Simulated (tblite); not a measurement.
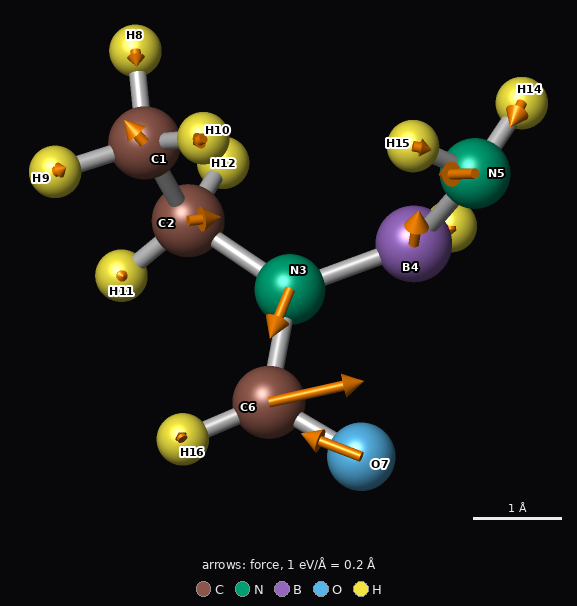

Starting geometry of C$_{3}$H$_{9}$BN$_{2}$O with the computed forces as orange arrows. Style: ball-and-stick. Shown face on.

Theory: GFN2-xTB geometry optimisation, gas phase (tblite). 

Is this structure relaxed? If not, where do the atoms go?

Answer. It isn't relaxed: the largest force vector, on a C atom, is 5.59 eV/Å. The final displacements have little in common with the starting forces (cosine between the two patterns 0.17). After 119 geometry steps the energy has fallen by 190.0 kJ/mol. The atom that moves furthest after the best rigid fit is an H atom (2.09 Å). By element the largest moves are H 2.09 Å, N 0.72 Å, O 0.70 Å, B 0.66 Å, C 0.52 Å. Some distances before and after: B–N 1.529 → 1.376 Å, C–N 1.433 → 1.349 Å, C–O 1.276 → 1.212 Å, B–N 1.517 → 1.462 Å. Bond angles that change, for instance: B–N–H 110.2° → 124.9°, N–C–O 114.3° → 127.0°, B–N–H 108.4° → 120.3°. Among other motions, groups turn about C–C by about 45°.

Run time: the GFN2-xTB geometry optimisation behind this (16 atoms in its input) needed 1 s (wall time) on one thread of Arm Neoverse N1, with a peak memory of 0.18 GiB. The host was shared, so the time is rough.
